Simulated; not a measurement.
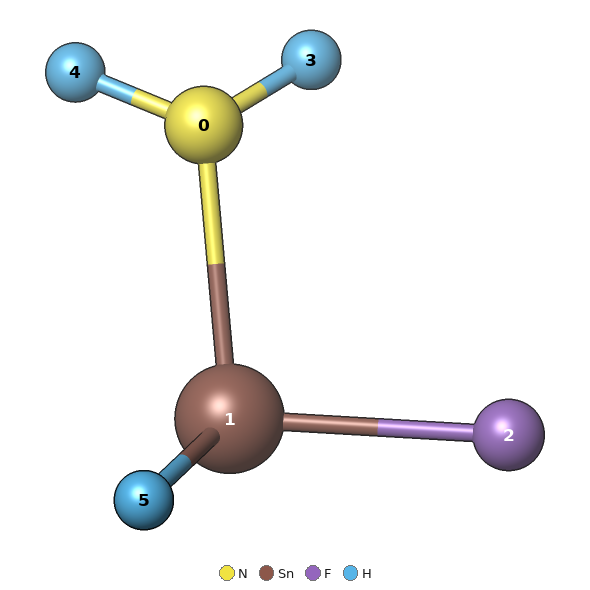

The structure as it stands in the input. Atoms are numbered from 0, in the order of the input.

Input:

```yaml
crystal:
  periodic: [false, false, false]
  atoms:
    - {symbol: N, position_ang: [-0.572282, 0.218575, -0.844468]}
    - {symbol: Sn, position_ang: [0.195965, -0.531838, 0.883017]}
    - {symbol: F, position_ang: [2.076089, -0.368673, 0.452629]}
    - {symbol: H, position_ang: [-0.046406, -0.061929, -1.664808]}
    - {symbol: H, position_ang: [-1.552872, 0.032098, -1.016517]}
    - {symbol: H, position_ang: [-0.058494, 0.647768, 2.143946]}
basis:
  gaussian: {orbitals: def2-SVP}
magnetization: {spin_polarized: false, initial_magnetization: 1}
hamiltonian: {xc: {name: PBE}, dispersion: d3bj}
md: {timestep: 0.5 fs, n_steps: 20, ensemble: nve, temperature: 1500, initial_velocities: maxwell_boltzmann, seed: 266}
```

It was started with:

```sh
dft run in.yaml --threads 2 --pin off --events-out ev --progress --plain --max-ram 32768MiB --backend cpu
```

Output (its end):

```
mean field -10078.81044717 eV, -370.3894522704 hartree, gradient 9.7e-6 eV, S^2 0.750000; 2 other end points of the search recorded, 0 dependent functions left out
the calculation of the forces begins
reference -10078.81048265 eV, -370.3894535742 hartree; 21, 20 occupied and 48, 49 virtual orbitals, 785 factors
md step    20: t =    10.00 fs  T =  1019.8 K  F+E_penalty+E_count = -10078.89793657 eV  E_kin = 0.527277 eV  conserved = -10078.37066000 eV  (71 SCF iters)
Total energy: -10078.89797205 eV, -370.3926687503 hartree
Atom 0 at    -0.585174     0.232576    -0.966902 Å, force     0.640069     0.432149     3.162995 eV/Å
Atom 1 at     0.199603    -0.536382     0.897307 Å, force    -1.049516     0.091882    -0.474226 eV/Å
Atom 2 at     2.065870    -0.363015     0.445250 Å, force     1.114910     0.091587    -0.153411 eV/Å
Atom 3 at    -0.124574     0.112375    -1.842761 Å, force     0.169013    -0.450646    -1.180347 eV/Å
Atom 4 at    -1.582291     0.144817    -0.864623 Å, force    -0.867463    -0.116987    -0.929194 eV/Å
Atom 5 at    -0.007601     0.594651     2.327513 Å, force    -0.007013    -0.047985    -0.425817 eV/Å
Dipole moment:    -0.583091    -0.142754    -0.099709 e Å
```

Self-consistency was reached.

Run time: the run behind this (6 atoms in its input) took 31 s of wall time on 2 threads (processor not recorded). The program was a development build.
